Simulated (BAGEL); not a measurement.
**UHF/STO-3G (density fitting with qzvpp-jkfit) run of HO2 (hydroperoxy)**

Aim: the vertical electron affinity of HO2 (hydroperoxy) at UHF/STO-3G (density fitting with qzvpp-jkfit), from 2 runs. 

Program for the calculation: BAGEL 1.2.2.

2 further runs of the same task are left out: 2 set aside as unsound or not needed.

**1. The molecule**

The species is HO2 (3 atoms), meant as a doublet with charge 0. As SMILES, `[O]O`. Geometry: relaxed at GFN2-xTB.

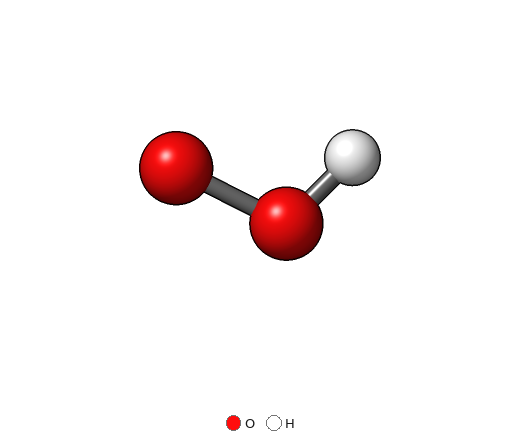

Viewed from a chosen angle; oxygen red, hydrogen white.

**2. A single-point energy at UHF/STO-3G (density fitting with qzvpp-jkfit)**

job.json

```json
{ "bagel": [

{
  "title": "molecule",
  "basis": "sto-3g",
  "df_basis": "qzvpp-jkfit",
  "angstrom": true,
  "geometry": [
    { "atom": "O", "xyz": [      -0.366460,       0.947510,      -0.094170 ] },
    { "atom": "O", "xyz": [      -0.239810,      -0.346560,      -0.168450 ] },
    { "atom": "H", "xyz": [       0.606270,      -0.600950,       0.262620 ] }
  ]
},

{ "title": "uhf", "nopen": 1 },

{ "title": "print", "file": "orbitals.molden", "orbitals": true }

]}
```

Command:

```bash
$ BAGEL_NUM_THREADS=1 BAGEL job.json > job.out
```

The program printed:

```text
* using 1 threads per process

  ===============================================================
  ===============================================================

  *** Geometry ***

  { "atom" : "O", "xyz" : [     -0.692509,      1.790534,     -0.177956 ] },
  { "atom" : "O", "xyz" : [     -0.453175,     -0.654903,     -0.318324 ] },
  { "atom" : "H", "xyz" : [      1.145684,     -1.135631,      0.496280 ] },

  Number of auxiliary basis functions:      172

  Since a DF basis is specified, we compute 2- and 3-index integrals:
    o Being stored without compression. Storage requirement is 0.000 GB

  Number of basis functions:       11
  Number of electrons      :       17

    * METHOD: MOLECULE                             0.02

  *** Open-shell HF ***

  === Nuclear Repulsion ===
    32.5829639678

      * DIIS with orbital gradients will be used.

  === UHF iteration (sto-3g) ===
      0       -148.11104134          0.07376801           0.00
      1       -148.16988335          0.03806693           0.00
      2       -148.18286522          0.01264299           0.00
      3       -148.18742074          0.01043279           0.00
      4       -148.19194199          0.00259323           0.00
      5       -148.19223065          0.00053485           0.00
      6       -148.19225879          0.00022037           0.00
      7       -148.19226523          0.00003443           0.00
      8       -148.19226888          0.00001340           0.00
      9       -148.19227075          0.00000506           0.00
     10       -148.19227152          0.00000304           0.00
     11       -148.19227168          0.00000068           0.00
     12       -148.19227168          0.00000014           0.00
     13       -148.19227168          0.00000003           0.00
     14       -148.19227168          0.00000001           0.00
     15       -148.19227168          0.00000001           0.00
    * SCF iteration converged.

    * S^2 (UHF) is 0.7532

    * Permanent dipole moment:
           (   -0.525530,     0.182056,    -0.265095) a.u.

    * METHOD: UHF                                  0.04

    * METHOD: PRINT                                0.00

  ===============================================================
```

Wall time 0.22 s (1 thread of Arm Neoverse V2, shared host).

**3. The singlet anion**

job.json

```json
{ "bagel" : [

{
  "title" : "molecule",
  "basis" : "sto-3g",
  "df_basis" : "qzvpp-jkfit",
  "angstrom" : true,
  "geometry" : [
    { "atom" : "O", "xyz" : [      -0.366460,       0.947510,      -0.094170 ] },
    { "atom" : "O", "xyz" : [      -0.239810,      -0.346560,      -0.168450 ] },
    { "atom" : "H", "xyz" : [       0.606270,      -0.600950,       0.262620 ] }
  ]
},

{ "title" : "hf", "charge" : -1 },

{ "title" : "print", "file" : "orbitals.molden", "orbitals" : true }

]}
```

Command:

```bash
$ BAGEL_NUM_THREADS=1 BAGEL job.json > job.out
```

The program printed:

```text
* using 1 threads per process

  ===============================================================
  ===============================================================

  *** Geometry ***

  { "atom" : "O", "xyz" : [     -0.692509,      1.790534,     -0.177956 ] },
  { "atom" : "O", "xyz" : [     -0.453175,     -0.654903,     -0.318324 ] },
  { "atom" : "H", "xyz" : [      1.145684,     -1.135631,      0.496280 ] },

  Number of auxiliary basis functions:      172

  Since a DF basis is specified, we compute 2- and 3-index integrals:
    o Being stored without compression. Storage requirement is 0.000 GB

  Number of basis functions:       11
  Number of electrons      :       17

    * METHOD: MOLECULE                             0.02

  *** RHF ***

  === Nuclear Repulsion ===
    32.5829639678

      * DIIS with orbital gradients will be used.

  === RHF iteration (sto-3g) ===
      0       -147.82938350          0.04058673           0.00
      1       -147.90676674          0.00978207           0.00
      2       -147.91145334          0.00143791           0.00
      3       -147.91158860          0.00039709           0.00
      4       -147.91160479          0.00004693           0.00
      5       -147.91160500          0.00000743           0.00
      6       -147.91160500          0.00000247           0.00
      7       -147.91160500          0.00000046           0.00
      8       -147.91160500          0.00000013           0.00
      9       -147.91160500          0.00000002           0.00
     10       -147.91160500          0.00000000           0.00
    * SCF iteration converged.

    * Permanent dipole moment:
           (   -0.334817,     0.569336,    -0.118791) a.u.

    * METHOD: HF                                   0.03

    * METHOD: PRINT                                0.00

  ===============================================================
```

Wall time 0.22 s (1 thread of Arm Neoverse V2, shared host).

**4. Outcome**

Level: UHF/STO-3G (density fitting with qzvpp-jkfit).

| quantity | value |
| --- | --- |
| doublet HO2: total energy | -148.19227 Eh |
| doublet HO2: dipole moment | 1.57 D |
| doublet HO2: ⟨S²⟩ | 0.753 |
| singlet anion: total energy | -147.91161 Eh |
| singlet anion: HOMO energy | 6.40 eV |
| singlet anion: LUMO energy | 26.89 eV |
| singlet anion: HOMO–LUMO gap (to an unbound level, set by the basis) | 20.49 eV |
| vertical electron affinity (to the singlet anion) | -7.637 eV |

What this shows: The anion lies 7.64 eV (176 kcal/mol) above the neutral: the electron isn't bound at this level, and such a value depends on the basis. Without diffuse functions anions come out too high. Hartree–Fock misses the correlation that binds many anions. In a minimal basis such a difference can be off by several eV, whatever the method. The HOMO (singlet anion) lies at positive energy, 6.40 eV: the electron is unbound at this level or held by a compact basis; values depend on the basis.
